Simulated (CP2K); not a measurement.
# CH5O2Si (SMILES C[SiH]([O])O) at PM3

Aim: the energy change on altering one bond length of CH5O2Si at PM3, from 2 runs. 

Program for the calculation: CP2K 2026.2.

### Step 1. Starting point

CH5O2Si: 9 atoms, total charge 0, spin state doublet. SMILES: `C[SiH]([O])O`. The shape is that of a GFN2-xTB optimisation. This is one conformer, not always the lowest.

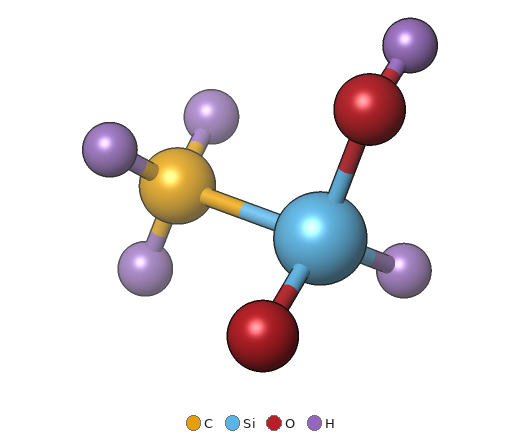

The structure, seen from a chosen angle (carbon amber, silicon blue, oxygen red, hydrogen purple).

### Step 2. Energy and forces at PM3

Input file job.inp:

```
&GLOBAL
   PROJECT_NAME job
   RUN_TYPE ENERGY_FORCE
   PRINT_LEVEL MEDIUM
&END GLOBAL

&FORCE_EVAL
   METHOD QUICKSTEP
   &DFT
      MULTIPLICITY 2
      UKS T
      &QS
         METHOD PM3
         EPS_DEFAULT 1.0E-10
         &SE
            &COULOMB
               CUTOFF [angstrom] 50
               RC_RANGE [angstrom] 0
            &END COULOMB
            &EXCHANGE
               CUTOFF [angstrom] 50
               RC_RANGE [angstrom] 0
            &END EXCHANGE
         &END SE
      &END QS
      &POISSON
         PERIODIC NONE
         POISSON_SOLVER ANALYTIC
      &END POISSON
      &SCF
         SCF_GUESS ATOMIC
         EPS_SCF 1.0E-06
         MAX_SCF 150
         ADDED_MOS 8
         &DIAGONALIZATION
            ALGORITHM STANDARD
         &END DIAGONALIZATION
         &MIXING
            METHOD DIRECT_P_MIXING
            ALPHA 0.4
         &END MIXING
      &END SCF
      &PRINT
         &MOMENTS
            PERIODIC F
            REFERENCE COM
            MAX_MOMENT 1
         &END MOMENTS
         &MO ON
            ENERGIES T
            OCCUPATION_NUMBERS T
            NDIGITS 6
            &EACH
               QS_SCF 0
            &END EACH
            ADD_LAST NUMERIC
         &END MO
         &HIRSHFELD OFF
         &END HIRSHFELD
      &END PRINT
   &END DFT
   &SUBSYS
      &CELL
         ABC 15 15.6 15.4
         PERIODIC NONE
      &END CELL
      &COORD
         C      0.200680     1.163610    -0.118750
         Si    -0.268580    -0.695430     0.534710
         O      0.176820    -0.684550     1.990870
         O      0.487210    -1.690990    -0.505810
         H     -0.324560     1.850940     0.520770
         H     -0.096810     1.238620    -1.152020
         H      1.268120     1.221070     0.013690
         H     -1.685690    -0.615160     0.138250
         H      0.242820    -1.788110    -1.421700
      &END COORD
      &TOPOLOGY
         &CENTER_COORDINATES
         &END CENTER_COORDINATES
      &END TOPOLOGY
   &END SUBSYS
   &PRINT
      &FORCES ON
      &END FORCES
   &END PRINT
&END FORCE_EVAL
```

Launch:

```
OMP_NUM_THREADS=1 cp2k.psmp -i job.inp > job.out 2>&1
```

Log:

```text
CP2K| version string:                                       CP2K version 2026.2
[...]
 GLOBAL| Method name                                                        CP2K
[...]
 GLOBAL| Run type                                                   ENERGY_FORCE
[...]
                             - Atoms:                                          9
[...]
                             - Spherical basis functions:                     21
[...]
 Number of electrons:                                                         13
[...]
     1 P_Mix/Diag. 0.40E+00    0.0     0.42816035       -25.9838429429 -2.60E+01
[...]
    44 DIIS/Diag.  0.16E-06    0.0     0.00000048       -31.4450191573 -1.71E-13
  *** SCF run converged in    44 steps ***
  Core-core repulsion energy [eV]:                           1405.01146809755733
  Core Hamiltonian energy [eV]:                             -1375.04074260030484
  Two-electron integral energy [eV]:                        -1771.26642432481731
  Electronic energy [eV]:                                   -2260.67395476271349
  Total energy [eV]:                                         -855.66248666515617
  Atomic reference energy [eV]:                               851.64210193234055
  Heat of formation [kcal/mol]:                               -92.71228177930635
[...]
 SE_DIPOLE| Moment [Debye]          1.45645398      -0.81880373       2.02104198
 SE_DIPOLE| Derivative [a.u.]       0.00000000       0.00000000       0.00000000
 ENERGY| Total FORCE_EVAL ( QS ) energy [hartree]            -31.445019157267552
 FORCES| Atomic forces [hartree/bohr]
 FORCES|   Atom     x               y               z               |f|
 FORCES|      1 -2.93778119E-03 -1.85349971E-02  9.20119058E-03   2.09006838E-02
 FORCES|      2 -3.57780865E-02  4.61058557E-02 -6.13566795E-02   8.46785895E-02
 FORCES|      3  2.13249965E-02 -7.91068036E-03  7.25126967E-02   7.59962204E-02
 FORCES|      4  2.91651075E-02 -3.83044479E-02 -3.24177726E-02   5.80409012E-02
 FORCES|      5 -2.66403946E-03  8.40245831E-03  1.66829526E-03   8.97115494E-03
 FORCES|      6 -5.71750700E-04  2.77571990E-03 -4.97514505E-03   5.72569542E-03
 FORCES|      7  7.53361463E-03  5.91865314E-03 -2.25122165E-03   9.84143300E-03
 FORCES|      8 -1.53128168E-02 -1.63991486E-03  4.90457313E-03   1.61625034E-02
 FORCES|      9 -7.59243927E-04  3.18735322E-03  1.27140632E-02   1.31294735E-02
 FORCES| Sum    -2.77555756E-16  6.93889390E-17  2.70616862E-16
 FORCES| Total atomic force                                       3.93808975E-16
[...]
```

Run time: 0.58 s. Hardware: 1 thread of Arm Neoverse N1, shared host; peak memory 0.14 GiB.

### Step 3. The distorted shape, same level

Input file gas.inp:

```
&GLOBAL
   PROJECT_NAME gas
   RUN_TYPE ENERGY_FORCE
   PRINT_LEVEL MEDIUM
&END GLOBAL

&FORCE_EVAL
   METHOD Quickstep
   &DFT
      MULTIPLICITY 2
      SPIN_POLARIZED T
      &QS
         METHOD PM3
         EPS_DEFAULT 1.0E-10
         &SE
            &COULOMB
               CUTOFF [angstrom] 50
               RC_RANGE [angstrom] 0
            &END COULOMB
            &EXCHANGE
               CUTOFF [angstrom] 50
               RC_RANGE [angstrom] 0
            &END EXCHANGE
         &END SE
      &END QS
      &POISSON
         PERIODIC NONE
         POISSON_SOLVER ANALYTIC
      &END POISSON
      &SCF
         SCF_GUESS ATOMIC
         EPS_SCF 1.0E-06
         MAX_SCF 150
         ADDED_MOS 8
         &DIAGONALIZATION
            ALGORITHM STANDARD
         &END DIAGONALIZATION
         &MIXING
            METHOD DIRECT_P_MIXING
            ALPHA 0.4
         &END MIXING
      &END SCF
      &PRINT
         &MOMENTS
            PERIODIC F
            REFERENCE COM
            MAX_MOMENT 1
         &END MOMENTS
         &MO ON
            ENERGIES T
            OCCUPATION_NUMBERS T
            NDIGITS 6
            &EACH
               QS_SCF 0
            &END EACH
            ADD_LAST NUMERIC
         &END MO
         &HIRSHFELD OFF
         &END HIRSHFELD
      &END PRINT
   &END DFT
   &SUBSYS
      &CELL
         ABC 15 15.6 15.6
         PERIODIC NONE
      &END CELL
      &COORD
         C      0.156132     1.162522    -0.264391
         Si    -0.313128    -0.696518     0.389069
         O      0.176820    -0.684550     1.990870
         O      0.442662    -1.692078    -0.651451
         H     -0.369108     1.849852     0.375129
         H     -0.141358     1.237532    -1.297661
         H      1.223572     1.219982    -0.131951
         H     -1.730238    -0.616248    -0.007391
         H      0.198272    -1.789198    -1.567341
      &END COORD
      &TOPOLOGY
         &CENTER_COORDINATES
         &END CENTER_COORDINATES
      &END TOPOLOGY
   &END SUBSYS
   &PRINT
      &FORCES ON
      &END FORCES
   &END PRINT
&END FORCE_EVAL
```

Launch:

```
OMP_NUM_THREADS=1 cp2k.psmp -i gas.inp > gas.out 2>&1
```

Log:

```text
CP2K| version string:                                       CP2K version 2026.2
[...]
 GLOBAL| Method name                                                        CP2K
[...]
 GLOBAL| Run type                                                   ENERGY_FORCE
[...]
                             - Atoms:                                          9
[...]
                             - Spherical basis functions:                     21
[...]
 Number of electrons:                                                         13
[...]
     1 P_Mix/Diag. 0.40E+00    0.0     0.42759118       -26.0598553173 -2.61E+01
[...]
    54 DIIS/Diag.  0.27E-06    0.0     0.00000032       -31.4526294728 -2.04E-12
  *** SCF run converged in    54 steps ***
  Core-core repulsion energy [eV]:                           1381.63978362633202
  Core Hamiltonian energy [eV]:                             -1370.09720464162115
  Two-electron integral energy [eV]:                        -1734.82430573340639
  Electronic energy [eV]:                                   -2237.50935750832468
  Total energy [eV]:                                         -855.86957388199244
  Atomic reference energy [eV]:                               851.64210193234055
  Heat of formation [kcal/mol]:                               -97.48782682690027
[...]
 SE_DIPOLE| Moment [Debye]          1.43725174      -0.43193109       1.90487735
 SE_DIPOLE| Derivative [a.u.]       0.00000000       0.00000000       0.00000000
 ENERGY| Total FORCE_EVAL ( QS ) energy [hartree]            -31.452629472785816
 FORCES| Atomic forces [hartree/bohr]
 FORCES|   Atom     x               y               z               |f|
 FORCES|      1 -3.10881820E-03 -2.88172383E-02  1.41756900E-02   3.22652779E-02
 FORCES|      2 -8.91306237E-03  5.72188622E-02  1.73770666E-02   6.04599315E-02
 FORCES|      3 -7.29938756E-03 -9.11080558E-03 -1.91195540E-02   2.24019013E-02
 FORCES|      4  3.03626393E-02 -3.91802058E-02 -2.82187452E-02   5.70374962E-02
 FORCES|      5 -2.23952829E-03  9.13317350E-03  1.19267876E-03   9.47907315E-03
 FORCES|      6 -2.71918645E-04  3.69314085E-03 -4.98039693E-03   6.20625352E-03
 FORCES|      7  7.58113687E-03  7.67720561E-03 -2.80359310E-03   1.11477916E-02
 FORCES|      8 -1.45366243E-02 -4.53797994E-03  9.35444742E-03   1.78721122E-02
 FORCES|      9 -1.57443681E-03  3.92384745E-03  1.30224065E-02   1.36915486E-02
 FORCES| Sum     3.22658567E-16 -3.81639165E-16 -2.77555756E-16
 FORCES| Total atomic force                                       5.71659165E-16
[...]
```

Run time: 0.65 s. Hardware: 1 thread of Arm Neoverse N1, shared host; peak memory 0.13 GiB.

### Step 4. What came out

Level: PM3.

| quantity | value |
| --- | --- |
| first shape: total energy | -31.44502 Eh |
| first shape: dipole moment | 2.62 D |
| first shape: HOMO energy (highest over α and β) | -9.53 eV |
| first shape: LUMO energy (lowest over α and β) | -0.95 eV |
| first shape: heat of formation at this unrelaxed shape | -92.7 kcal/mol |
| first shape: largest force on an atom | 4.354 eV/Å |
| distorted shape: total energy | -31.45263 Eh |
| distorted shape: dipole moment | 2.43 D |
| distorted shape: HOMO energy (highest over α and β) | -9.47 eV |
| distorted shape: LUMO energy (lowest over α and β) | -0.71 eV |
| distorted shape: heat of formation at this unrelaxed shape | -97.5 kcal/mol |
| distorted shape: largest force on an atom | 3.109 eV/Å |
| energy change with the Si2–O3 bond stretched from 1.523 to 1.675 Å | -0.207 eV |

With the Si2–O3 bond stretched from 1.523 to 1.675 Å the energy falls by 0.21 eV (4.8 kcal/mol). The first shape isn't relaxed at this level, so the change isn't measured from a minimum. The largest force (first shape) is 4.35 eV/Å: the shape isn't a stationary point for this species at this level.
